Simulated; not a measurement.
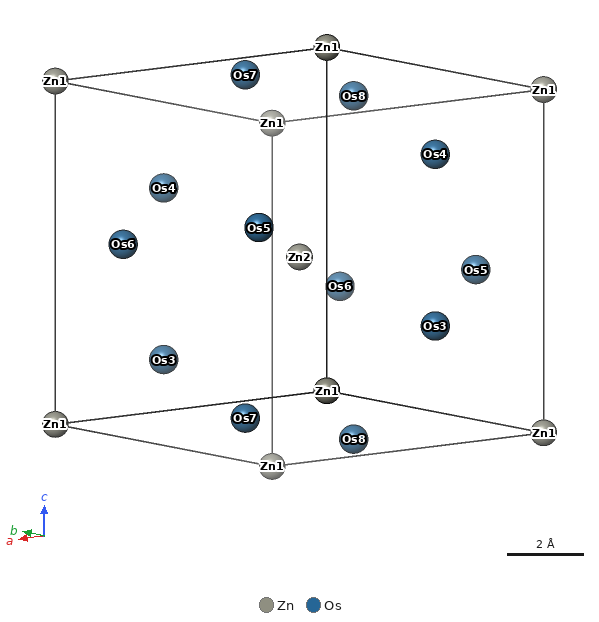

Figure 1. The structure as given in the input (ball-and-stick view of the cell of the calculation, seen at an oblique angle; atoms are numbered from 1 in the order of the input).

ZnOs3: single-point calculation

ZnOs3 (8 atoms in the cell), computed with DFT, PBE, plane waves, PAW.

The structure was made by swapping elements on the sites of another compound; it need not be a known phase. The run did not end well. Figures and captions count atoms from 1; the log counts them from 0 in places.

### The input
```yaml
crystal:
  lattice:
    - [9.22973997, 0.0, 0.0]
    - [0.0, 9.22973997, 0.0]
    - [0.0, 0.0, 9.22973997]
  atoms:
    - { symbol: Zn, position: [0.0, 0.0, 0.0] }
    - { symbol: Zn, position: [0.5, 0.5, 0.5] }
    - { symbol: Os, position: [0.0, 0.5, 0.25] }
    - { symbol: Os, position: [0.0, 0.5, 0.75] }
    - { symbol: Os, position: [0.25, 0.0, 0.5] }
    - { symbol: Os, position: [0.75, 0.0, 0.5] }
    - { symbol: Os, position: [0.5, 0.75, 0.0] }
    - { symbol: Os, position: [0.5, 0.25, 0.0] }
basis:
  ecutwfc: 420
kpoints:
  mp_grid: { grid: [8, 8, 8] }
hamiltonian:
  xc: pbe
scf:
  occupations: { method: gaussian, width: 0.1 }
  max_iter: 50
output:
  forces: true
  eigenvalues: true
  stress: true
```

Launch command:
```bash
dft run input.yaml --threads 1 --pin off --max-ram 2560MiB --backend cpu --events-out ev --progress --plain --runs-dir out
```

### The program's output
```
Engine: dft, aarch64-unknown-linux-gnu
Pseudopotentials: kind: paw
Pseudopotential: Zn, paw, valence charge 12, recommended cutoff 420 eV (normal), Zn.paw
Pseudopotential: Os, paw, valence charge 16, recommended cutoff 420 eV (normal), Os.paw
Functional definition: PBE
  parameter kappa = 0.804
  parameter beta = 0.06672455060314922
  exchange = pbe_x(kappa = kappa, mu = beta*pi^2/3)
  correlation = pbe_c(beta = beta)
Crystal: 8 atoms, lattice volume = 786.264 Å³
Basis set: ecut = 420 eV, 15419 PW (Γ), exchange–correlation on 128×128×128 points (8 copies of the dense FFT grid, shifted against one another)
Bands: 72, of which v1, the nominal top of the filled ones, is band 60 counted from 1 (59 counted from 0)
Symmetry: 48 space group operations
Space group: Pm-3n (ITA 223), of the structure as read, at distance tolerance 9.2e-5 Å
k-points: 35 of 512
Non-local potential: Zn, projectors of the file, l = 0: 2, l = 1: 2, l = 2: 3, l = 3: 1
Non-local potential: Os, projectors of the file, l = 0: 3, l = 1: 2, l = 2: 2, l = 3: 1
PAW form: soft (Blöchl's): semilocal exchange-correlation on the pseudo side does not see the compensation charge
PAW one-centre angular grid: Zn, 590 points (default); XC on 64 Gauss nodes
PAW one-centre angular grid: Os, 590 points (default); XC on 64 Gauss nodes
Initial density: superposition of atomic densities (neutral atoms: chi_scale 0, normalization atom), corrected by the library's trained network
Initial wavefunctions: pseudopotential atomic-orbital guess
Functional: x = pbe(κ = 0.804, μ = 0.2195149727645171), c = pbe(β = 0.06672455060314922)
SCF iter   1: F=—  HF=-74881.385179 eV  |F-HF|=—  |Δ(HF+E_count)|=         —  Δρ=9.60e-3  dr2=5.27e-1  ethr=1.77e-3  ⟨swp⟩=6.0  Hψ=16714  notcnv=0  defer=80
automatic band count: the SCF goes on with 84 bands, as 72 were too few: the levels above may hold too much charge
preconditioner: auto → LDOS  [metal: Δε(μ)=0.000 eV  Ē_g=3.562 eV  σ=0.100 eV  W_gap=0.00  n_scr=92 (ndim 8)  ℏωp=11.2 eV  f_vac=0.420  D(μ)=243.83/eV (n_scr^D=5574)  β→1.0]
SCF iter   2: F=—  HF=-74883.541084 eV  |F-HF|=—  |Δ(HF+E_count)|=    2.16e0  Δρ=6.08e-2  dr2=1.96e1  ethr=4.39e-4  ⟨swp⟩=2.0  Hψ=6174  notcnv=0  defer=161  recentre
SCF iter   3: F=—  HF=-74881.365409 eV  |F-HF|=—  |Δ(HF+E_count)|=    2.18e0  Δρ=3.22e-3  dr2=4.45e-2  ethr=4.39e-4  ⟨swp⟩=2.5  Hψ=5499  notcnv=0  defer=161
SCF iter   4: F=—  HF=-74881.368392 eV  |F-HF|=—  |Δ(HF+E_count)|=   2.98e-3  Δρ=3.55e-3  dr2=7.07e-2  ethr=3.71e-5  ⟨swp⟩=1.0  Hψ=2990  notcnv=0  defer=151
SCF iter   5: F=—  HF=-74881.381146 eV  |F-HF|=—  |Δ(HF+E_count)|=   1.28e-2  Δρ=6.80e-3  dr2=2.03e-1  ethr=3.71e-5  ⟨swp⟩=1.9  Hψ=2859  notcnv=0  defer=151  recentre
SCF iter   6: F=—  HF=-74881.369283 eV  |F-HF|=—  |Δ(HF+E_count)|=   1.19e-2  Δρ=1.33e-3  dr2=8.22e-3  ethr=3.71e-5  ⟨swp⟩=1.0  Hψ=3172  notcnv=0  defer=151
SCF iter   7: F=—  HF=-74881.369088 eV  |F-HF|=—  |Δ(HF+E_count)|=   1.94e-4  Δρ=1.39e-3  dr2=8.54e-3  ethr=6.85e-6  ⟨swp⟩=2.0  Hψ=3151  notcnv=0  defer=151
SCF iter   8: F=—  HF=-74881.368577 eV  |F-HF|=—  |Δ(HF+E_count)|=   5.11e-4  Δρ=3.70e-4  dr2=6.99e-4  ethr=6.85e-6  ⟨swp⟩=1.0  Hψ=2797  notcnv=0  defer=151
SCF iter   9: F=—  HF=-74881.368549 eV  |F-HF|=—  |Δ(HF+E_count)|=   2.87e-5  Δρ=2.15e-4  dr2=2.48e-4  ethr=5.82e-7  ⟨swp⟩=1.0  Hψ=2780  notcnv=0  defer=151
SCF iter  10: F=—  HF=-74881.368536 eV  |F-HF|=—  |Δ(HF+E_count)|=   1.31e-5  Δρ=1.29e-5  dr2=2.82e-6  ethr=2.06e-7  ⟨swp⟩=1.0  Hψ=2780  notcnv=0  defer=151
```

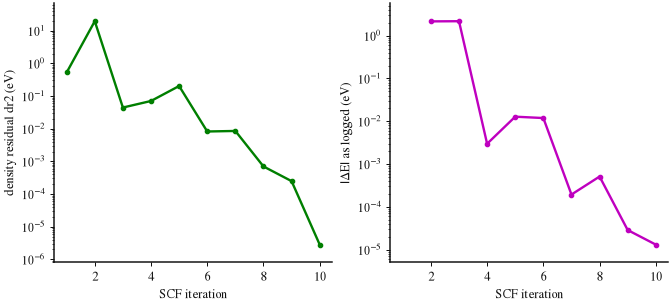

Figure 2. Convergence of the self-consistent field: density residual dr2 and size of the energy change against the SCF iteration. The run ended after 10 iterations.

### Outcome

| quantity | value |
| --- | --- |
| outcome | stopped at the time limit |
| space group (tolerance 0.01 Å) | Pm-3n (223) |
| hardware | 1 thread of Arm Neoverse V2, 24 GiB of memory available, shared host |
| wall time | 78 s |
| peak memory | 1.7 GiB |

This input holds a deliberate fault: a lattice typed in bohr (`crystal.lattice`). Numbers in bohr are read as ångström, so the cell is 1.89 times too large and the atoms hardly bond. The run was cut off by its time limit, so the output is incomplete.
